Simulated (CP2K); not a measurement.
**AM1 run of C9H18O (2,6-dimethyl-4-heptanone)**

What is the energy difference between two shapes of C9H18O (2,6-dimethyl-4-heptanone) at AM1? 

The calculation is run with CP2K 2026.2.

2 further runs of the same task are left out: 1 that didn't finish, 1 set aside as unsound or not needed.

### 1 The molecule

C9H18O: 28 atoms, total charge 0, spin state singlet. SMILES: `CC(C)CC(=O)CC(C)C`. The shape is that of a GFN2-xTB optimisation. This is one conformer, not always the lowest.

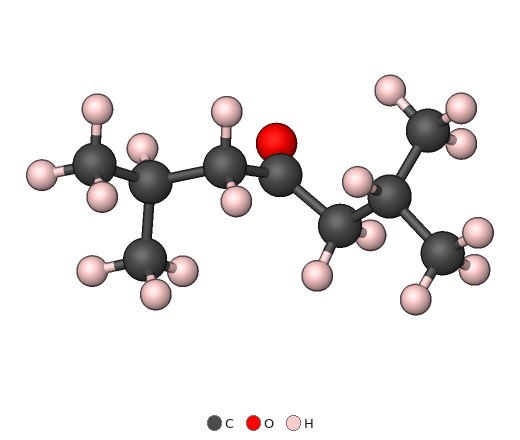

The structure, seen from a chosen angle (carbon dark grey, oxygen red, hydrogen pink).

### 2 Energy and gradient at AM1

Input file calc.inp:

```
&GLOBAL
   PROJECT calc
   RUN_TYPE ENERGY_FORCE
   PRINT_LEVEL MEDIUM
&END GLOBAL

&FORCE_EVAL
   METHOD QUICKSTEP
   &DFT
      &QS
         METHOD AM1
         EPS_DEFAULT 1.0E-10
         &SE
            &COULOMB
               CUTOFF [angstrom] 50
               RC_RANGE [angstrom] 0
            &END COULOMB
            &EXCHANGE
               CUTOFF [angstrom] 50
               RC_RANGE [angstrom] 0
            &END EXCHANGE
         &END SE
      &END QS
      &POISSON
         PERIODIC NONE
         POISSON_SOLVER ANALYTIC
      &END POISSON
      &SCF
         SCF_GUESS ATOMIC
         EPS_SCF 1.0E-06
         MAX_SCF 100
         ADDED_MOS 8
         &DIAGONALIZATION
            ALGORITHM STANDARD
         &END DIAGONALIZATION
         &MIXING
            METHOD DIRECT_P_MIXING
            ALPHA 0.4
         &END MIXING
      &END SCF
      &PRINT
         &MOMENTS
            PERIODIC F
            REFERENCE COM
            MAX_MOMENT 1
         &END MOMENTS
         &MO ON
            ENERGIES T
            OCCUPATION_NUMBERS T
            NDIGITS 6
            &EACH
               QS_SCF 0
            &END EACH
            ADD_LAST NUMERIC
         &END MO
         &HIRSHFELD OFF
         &END HIRSHFELD
      &END PRINT
   &END DFT
   &SUBSYS
      &CELL
         ABC 14.4 14.9 11.6
         PERIODIC NONE
      &END CELL
      &COORD
         SCALED T
         C    0.41585868   0.32954866   0.41492845
         C    0.35819410   0.38403121   0.50035603
         C    0.32163993   0.32400906   0.59674483
         C    0.41673715   0.46085336   0.55068190
         C    0.44330451   0.52724597   0.45740259
         O    0.38592257   0.56278893   0.39695862
         C    0.54610521   0.54548221   0.44514397
         C    0.58443924   0.59884128   0.54817500
         C    0.54190104   0.69260973   0.55122500
         C    0.69012396   0.60447550   0.54045776
         H    0.37513507   0.27428826   0.38038276
         H    0.47703576   0.30175537   0.45699569
         H    0.43829132   0.37144732   0.34337672
         H    0.29945035   0.41391779   0.45440000
         H    0.27958090   0.27007416   0.56122241
         H    0.27900590   0.36217349   0.65662328
         H    0.37898229   0.29426745   0.64446724
         H    0.37503438   0.49669430   0.61453793
         H    0.47819826   0.43371846   0.59305690
         H    0.58239132   0.48129430   0.43910000
         H    0.55790382   0.58348826   0.36602414
         H    0.56603576   0.56377953   0.62798017
         H    0.46655799   0.68889094   0.55507500
         H    0.56096493   0.72992584   0.47418793
         H    0.56649201   0.72949497   0.62616724
         H    0.71095104   0.63783591   0.46116034
         H    0.72099410   0.53784463   0.54175862
         H    0.71770729   0.64241309   0.61286379
      &END COORD
   &END SUBSYS
   &PRINT
      &FORCES ON
      &END FORCES
   &END PRINT
&END FORCE_EVAL
```

Run with:

```sh
OMP_NUM_THREADS=1 cp2k.psmp -i calc.inp -o calc.out
```

Standard output:

```text
CP2K| version string:                                       CP2K version 2026.2
[...]
 GLOBAL| Method name                                                        CP2K
[...]
 GLOBAL| Run type                                                   ENERGY_FORCE
[...]
                             - Atoms:                                         28
[...]
                             - Spherical basis functions:                     58
[...]
 Number of electrons:                                                         60
[...]
     1 P_Mix/Diag. 0.40E+00    0.0     0.84513886       -44.7271221364 -4.47E+01
[...]
    17 DIIS/Diag.  0.21E-06    0.0     0.00000084       -63.2746958769 -5.88E-11
  *** SCF run converged in    17 steps ***
  Core-core repulsion energy [eV]:                           7671.35864798935108
  Core Hamiltonian energy [eV]:                             -2649.08467126977484
  Two-electron integral energy [eV]:                       -13488.13202926433769
  Electronic energy [eV]:                                   -9393.15068590194278
  Total energy [eV]:                                        -1721.79203791259306
  Atomic reference energy [eV]:                              1718.52290999811430
  Heat of formation [kcal/mol]:                               -75.38788661340182
[...]
 SE_DIPOLE| Moment [Debye]         -1.68492660       1.08280122      -1.51153831
 SE_DIPOLE| Derivative [a.u.]       0.00000000       0.00000000       0.00000000
 ENERGY| Total FORCE_EVAL ( QS ) energy [hartree]            -63.274695876879633
 FORCES| Atomic forces [hartree/bohr]
 FORCES|   Atom     x               y               z               |f|
 FORCES|      1 -1.28649473E-02  1.08266455E-02  1.77649252E-02   2.44604924E-02
 FORCES|      2  2.02458380E-02 -8.37726587E-03  1.04618989E-02   2.42801126E-02
 FORCES|      3  1.08148524E-02  1.47366106E-02 -1.76244968E-02   2.53919596E-02
 FORCES|      4 -9.64114316E-03 -7.21404982E-03 -2.48355585E-02   2.76007087E-02
 FORCES|      5  4.16829785E-02 -2.88473971E-02  3.90747094E-02   6.40037181E-02
 FORCES|      6 -4.17560508E-02  2.82364646E-02 -3.69397715E-02   6.24932991E-02
 FORCES|      7 -9.47581519E-03  1.14329356E-02  2.40357187E-02   2.82527674E-02
 FORCES|      8  3.34338747E-03  9.53244395E-03 -2.02592486E-02   2.26380848E-02
 FORCES|      9  1.18280126E-02 -2.13714807E-02 -1.25950732E-03   2.44587086E-02
 FORCES|     10 -2.53235109E-02 -9.64118413E-04 -2.00090813E-04   2.53426471E-02
 FORCES|     11 -1.29315315E-02 -1.58615396E-02 -7.01877393E-03   2.16350672E-02
 FORCES|     12  1.63838200E-02 -7.21873330E-03  1.00959224E-02   2.05540098E-02
 FORCES|     13  5.89003353E-03  1.39566164E-02 -1.53232087E-02   2.15471659E-02
[...]
```

Run time: 0.3 s. Hardware: 1 thread of Arm Neoverse V1, shared host.

### 3 The distorted shape

Input file gas.inp:

```
&GLOBAL
    PROJECT gas
    RUN_TYPE ENERGY_FORCE
    PRINT_LEVEL MEDIUM
&END
&FORCE_EVAL
    METHOD QUICKSTEP
    &DFT
        &QS
            METHOD AM1
            EPS_DEFAULT 1.0E-10
            &SE
                &COULOMB
                    CUTOFF [angstrom] 50
                    RC_RANGE [angstrom] 0
                &END
                &EXCHANGE
                    CUTOFF [angstrom] 50
                    RC_RANGE [angstrom] 0
                &END
            &END
        &END
        &POISSON
            PERIODIC NONE
            POISSON_SOLVER ANALYTIC
        &END
        &SCF
            SCF_GUESS ATOMIC
            EPS_SCF 1.0E-06
            MAX_SCF 100
            ADDED_MOS 8
            &DIAGONALIZATION
                ALGORITHM STANDARD
            &END
            &MIXING
                METHOD DIRECT_P_MIXING
                ALPHA 0.4
            &END
        &END
        ! extra output
        &PRINT
            &MOMENTS
                PERIODIC F
                REFERENCE COM
                MAX_MOMENT 1
            &END
            &MO ON
                ENERGIES T
                OCCUPATION_NUMBERS T
                NDIGITS 6
                &EACH
                    QS_SCF 0
                &END
                ADD_LAST NUMERIC
            &END
            &HIRSHFELD OFF
            &END
        &END
    &END
    ! atoms, cell and kinds
    &SUBSYS
        ! box in angstrom
        &CELL
            ABC 14.4 14.9 11.6
            PERIODIC NONE
        &END
        &COORD
            SCALED T
            C    0.41770253   0.32897050   0.41321905
            C    0.35948899   0.38616346   0.50253052
            C    0.32284080   0.32270641   0.59614526
            C    0.41702483   0.45899480   0.54859569
            C    0.44269295   0.52614050   0.45742491
            O    0.38564351   0.56258943   0.39843328
            C    0.54922531   0.54521728   0.44455034
            C    0.58419469   0.59975748   0.54959836
            C    0.54647503   0.69211393   0.55338302
            C    0.69137962   0.60303614   0.54386284
            H    0.37582413   0.27250695   0.37881560
            H    0.47795392   0.30052151   0.45493414
            H    0.44034913   0.36927701   0.34532517
            H    0.30105163   0.41361178   0.45646914
            H    0.28085476   0.26966272   0.56103707
            H    0.27736878   0.36010077   0.65467483
            H    0.37968698   0.29071735   0.64628741
            H    0.37611420   0.49607171   0.61859284
            H    0.47950309   0.43337668   0.59434690
            H    0.58590253   0.48022258   0.44246276
            H    0.55840142   0.58237258   0.36571431
            H    0.56602094   0.56500943   0.62751474
            H    0.46773816   0.68625822   0.55342491
            H    0.56239628   0.73033728   0.47555586
            H    0.56782885   0.72918003   0.62532595
            H    0.71082476   0.63769299   0.46116586
            H    0.72263122   0.53603178   0.54291595
            H    0.71823323   0.63973312   0.61195948
        &END
    &END
    ! extra output
    &PRINT
        &FORCES ON
        &END
    &END
&END
```

Run with:

```sh
OMP_NUM_THREADS=1 cp2k.psmp -i gas.inp > gas.out 2>&1
```

Standard output:

```text
CP2K| version string:                                       CP2K version 2026.2
[...]
 GLOBAL| Method name                                                        CP2K
[...]
 GLOBAL| Run type                                                   ENERGY_FORCE
[...]
                             - Atoms:                                         28
[...]
                             - Spherical basis functions:                     58
[...]
 Number of electrons:                                                         60
[...]
     1 P_Mix/Diag. 0.40E+00    0.0     0.86184352       -44.7184419231 -4.47E+01
[...]
    17 DIIS/Diag.  0.18E-06    0.0     0.00000093       -63.2544645786 -5.06E-11
  *** SCF run converged in    17 steps ***
  Core-core repulsion energy [eV]:                           7662.95848107496749
  Core Hamiltonian energy [eV]:                             -2648.48480449934232
  Two-electron integral energy [eV]:                       -13471.43038573154990
  Electronic energy [eV]:                                   -9384.19999736511818
  Total energy [eV]:                                        -1721.24151629015046
  Atomic reference energy [eV]:                              1718.52290999811430
  Heat of formation [kcal/mol]:                               -62.69255540072452
[...]
 SE_DIPOLE| Moment [Debye]         -1.57336942       1.09393973      -1.51529138
 SE_DIPOLE| Derivative [a.u.]       0.00000000       0.00000000       0.00000000
 ENERGY| Total FORCE_EVAL ( QS ) energy [hartree]            -63.254464578634725
 FORCES| Atomic forces [hartree/bohr]
 FORCES|   Atom     x               y               z               |f|
 FORCES|      1 -4.35577483E-02 -4.43716092E-03  4.89071625E-02   6.56420320E-02
 FORCES|      2  1.70110383E-02 -7.40350271E-02 -1.72339501E-02   7.78946064E-02
 FORCES|      3  2.00692454E-02  2.14229757E-02 -3.13782463E-03   2.95222703E-02
 FORCES|      4  9.91268458E-03  3.11889284E-02  3.03168695E-02   4.46107963E-02
 FORCES|      5  8.00441292E-02 -2.59986740E-02  3.86503299E-02   9.26112394E-02
 FORCES|      6 -4.67783506E-02  3.62797428E-02 -4.42850407E-02   7.39296872E-02
 FORCES|      7 -4.13072678E-02  6.63115473E-04  4.15659675E-02   5.86042639E-02
 FORCES|      8  3.71086203E-02 -1.70723520E-02 -3.72860348E-02   5.53060873E-02
 FORCES|      9 -4.63229403E-02 -1.27260023E-02 -3.20926070E-02   5.77728427E-02
 FORCES|     10 -3.68242297E-02 -1.25656283E-02 -5.09570994E-02   6.41135312E-02
 FORCES|     11 -6.95553976E-03 -1.96505070E-03 -6.91666519E-05   7.22812158E-03
 FORCES|     12  1.99180580E-02 -9.96947687E-03  1.54220387E-02   2.70916737E-02
 FORCES|     13  1.38259631E-02  3.38402756E-02 -4.12748663E-02   5.51356155E-02
[...]
```

It took 0.3 s on 1 thread of Arm Neoverse V1, shared host.

### 4 Outcome

Level: AM1.

| quantity | value |
| --- | --- |
| first shape: total energy | -63.27470 Eh |
| first shape: dipole moment | 2.51 D |
| first shape: HOMO energy | -10.30 eV |
| first shape: LUMO energy | 1.07 eV |
| first shape: HOMO–LUMO gap | 11.37 eV |
| first shape: heat of formation at this unrelaxed shape | -75.4 kcal/mol |
| first shape: largest force on an atom | 3.291 eV/Å |
| distorted shape: total energy | -63.25446 Eh |
| distorted shape: dipole moment | 2.44 D |
| distorted shape: HOMO energy | -10.21 eV |
| distorted shape: LUMO energy | 1.11 eV |
| distorted shape: HOMO–LUMO gap | 11.33 eV |
| distorted shape: heat of formation at this unrelaxed shape | -62.7 kcal/mol |
| distorted shape: largest force on an atom | 4.762 eV/Å |
| energy change with the atoms displaced | 0.551 eV |

**Reading.** With the atoms displaced the energy rises by 0.55 eV (53.1 kJ/mol). The first shape isn't relaxed at this level, so the change isn't measured from a minimum. The largest force (first shape) is 3.29 eV/Å: the shape isn't a stationary point for this species at this level.
